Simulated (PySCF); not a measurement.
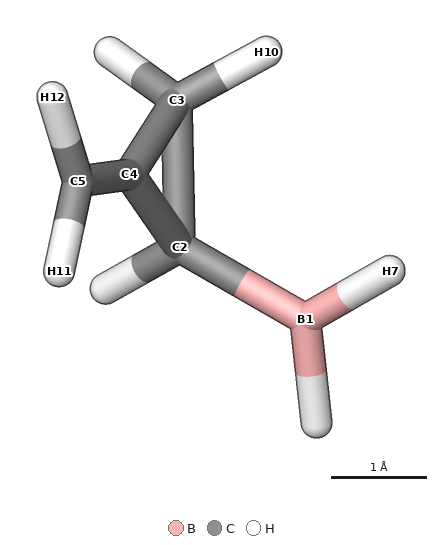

**Figure 1.** The structure (stick view, seen at a tilt; atoms are numbered from 1 in the order of the input).

# Run report: C4H7B, NMR shielding calculation

C4H7B, SMILES B[C@@H]1CC1=C, computed with GIAO BLYP/MINI NMR shielding, non-relativistic, gas phase (PySCF 2.14.0).

Some settings of this run were made unusual or wrong on purpose. The geometry comes from this level: GFN2-xTB. Figures and captions count atoms from 1; the log counts them from 0 in places.

**The input**
```
{"job": {"kind": "nmr", "xc": "BLYP", "basis": "MINI", "pop": true, "scf": {"guess": "random", "max_cycle": 59}}, "charge": 0, "multiplicity": 1}
B     -1.163038     1.120601     0.915911
C     -0.841163    -0.138470     0.099269
C      0.215122    -1.148927     0.595642
C      0.518342    -0.255323    -0.499571
C      1.342182     0.190497    -1.409727
H     -2.187478     1.668528     0.781096
H     -0.369475     1.540567     1.666478
H     -1.621568    -0.579266    -0.515384
H      0.040088    -2.195994     0.389958
H      0.666285    -0.962638     1.559889
H      1.071412     0.985867    -2.084934
H      2.330488    -0.226128    -1.524655
```

The first line tells a small driver script what to run in PySCF; the rest is the geometry in Å.

Hardware: 1 CPU thread, shared host.

Run as:
```bash
OMP_NUM_THREADS=1 python <driver script> task.json out
```

**What the program printed**
```
final grid: 93648 points
cycle   1  E = -179.6829951925  dE =  6.667e-01  |g| = 1.608e-01  |ddm| = 5.386e+00
cycle   2  E = -179.6712950544  dE =  1.170e-02  |g| = 2.468e-01  |ddm| = 6.818e-01
cycle   3  E = -179.6906558170  dE = -1.936e-02  |g| = 7.251e-02  |ddm| = 4.682e-01
cycle   4  E = -179.6924657028  dE = -1.810e-03  |g| = 1.495e-02  |ddm| = 1.335e-01
cycle   5  E = -179.6925394267  dE = -7.372e-05  |g| = 3.202e-03  |ddm| = 2.922e-02
cycle   6  E = -179.6925430203  dE = -3.594e-06  |g| = 7.616e-04  |ddm| = 7.453e-03
cycle   7  E = -179.6925432845  dE = -2.642e-07  |g| = 1.438e-04  |ddm| = 1.795e-03
cycle   8  E = -179.6925432912  dE = -6.661e-09  |g| = 3.023e-05  |ddm| = 2.842e-04
cycle   9  E = -179.6925432916  dE = -3.788e-10  |g| = 1.896e-06  |ddm| = 6.355e-05
converged SCF energy = -179.6925432916

GIAO shielding tensors (ppm)
atom      isotropic    diamagn.    paramagn.     s11        s22        s33       span
  0 B       75.777     190.275    -114.498     26.795     44.113    156.422    129.627
  1 C      191.908     237.223     -45.314    138.073    196.555    241.096    103.023
  2 C      192.342     244.528     -52.186    164.580    184.969    227.478     62.898
  3 C      107.936     248.003    -140.067     43.134     63.672    217.003    173.869
  4 C      116.866     248.168    -131.302     55.126    102.307    193.165    138.039
  5 H       22.173      28.620      -6.447     16.579     23.257     26.682     10.103
  6 H       22.889      27.625      -4.735     15.268     25.875     27.525     12.257
  7 H       27.519      27.392       0.127     21.890     24.557     36.110     14.220
  8 H       28.070      27.784       0.286     23.079     23.948     37.183     14.104
  9 H       28.161      26.733       1.428     23.116     24.798     36.569     13.453
 10 H       24.682      26.465      -1.783     22.021     23.014     29.010      6.989
 11 H       24.374      26.782      -2.408     21.868     22.793     28.461      6.592
```

**What the run reported**

| quantity | value |
| --- | --- |
| outcome | converged |
| total energy | −179.692543 hartree |
| HOMO | −8.72 eV |
| LUMO | −4.54 eV |
| dipole moment | 1.30 D |
| isotropic shielding, B | 75.8 ppm |
| isotropic shielding, C | 107.9 to 192.3 ppm |
| isotropic shielding, H | 22.2 to 28.2 ppm |
| wall time | 8.9 s |
| peak memory | 0.29 GiB |

**What went wrong**

Some settings of this run were drawn to be unusual or wrong. It converged; results that depend on the unusual settings are not reference values.
